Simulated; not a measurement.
Single-point calculation, with input and output: PaB

System: PaB (P-6m2, 2 atoms in the cell).
Method: DFT, r2SCAN, plane waves, PAW.

The structure was built on a prototype by a generator; it need not be a known phase.

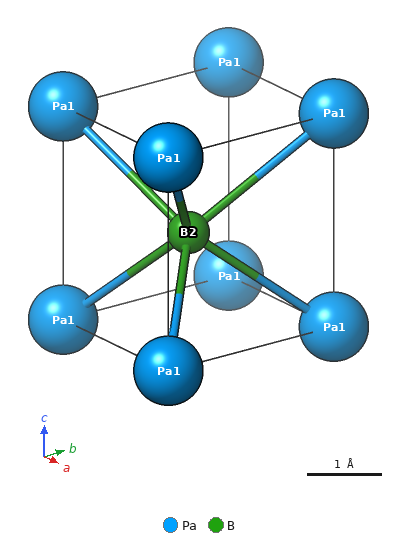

The input geometry (ball-and-stick view of the cell of the calculation, seen slightly off an axis; atoms are numbered from 1 in the order of the input). Near neighbours in the crystal (not all of them lie inside the picture): Pa has 6 B at 2.60 Å; B has 6 Pa at 2.60 Å.

## The input
```yaml
crystal:
  lattice:
    - [3.709749551513, 2.886746732984e-11, 0.0]
    - [-1.854874775782, 3.212737353274, 0.0]
    - [0.0, 0.0, 2.9584633086]
  atoms:
    - { symbol: Pa, position: [-3.700743415525e-17, 0.0, 0.0], spin: 2.0 }
    - { symbol: B, position: [0.6666666666667, 0.3333333333333, 0.5] }
basis:
  ecutwfc: 500
  ecutrho_ratio: 4
  ENCUT: 0.3
kpoints:
  mp_grid: { grid: [10, 10, 12] }
hamiltonian:
  xc: r2scan
scf:
  occupations: { method: gaussian, width: 0.05 }
  max_iter: 50
output:
  forces: true
  stress: true
magnetization:
  spin_polarized: true
```

Run as:
```bash
dft run input.yaml --threads 2 --pin off --max-ram 3072MiB --backend cpu --events-out ev --progress --plain --runs-dir out
```

## What the program printed
```
Error: YAML parse error: error: line 12 column 3: unknown field `ENCUT`, expected one of ecutwfc, ecutrho_ratio, smooth_cutoff_half_width, xc_grid, low_memory, fft_grid_basis, precision, gaussian, splines
  --> <input>:12:3
   |
10 |   ecutwfc: 500
11 |   ecutrho_ratio: 4
12 |   ENCUT: 0.3
   |   ^ unknown field `ENCUT`, expected one of ecutwfc, ecutrho_ratio, smooth_cutoff_half_width, xc_grid, low_memory, fft_grid_basis, precision, gaussian, splines
13 | kpoints:
14 |   mp_grid: { grid: [10, 10, 12] }
   |
```

## What the run reported

- outcome: refused by the program
- space group (tolerance 0.01 Å): P-6m2 (187)
- hardware: 2 threads of Arm Neoverse V2, 24 GiB of memory available, shared host

## What went wrong

A setting was made wrong on purpose: a keyword of another program (`basis.ENCUT`). The program refused the input: “YAML parse error: error: line 12 column 3: unknown field `ENCUT`, expected one of ecutwfc, ecutrho_ratio, smooth_cutoff_half_width, xc_grid, low_memory, fft_grid_basis, precision, gaussian, splines --> <input>:12:3 | 10 | ecutwfc: 500 11 | ecutrho_ratio: 4 12 | ENCUT: 0.3 | ^ unknown field `ENCUT`, expected one of …”

The run behind this (2 atoms in its input) lasted 0.02 s of wall time on 2 threads of Arm Neoverse V2. The machine was shared with other jobs. The program was a development build.
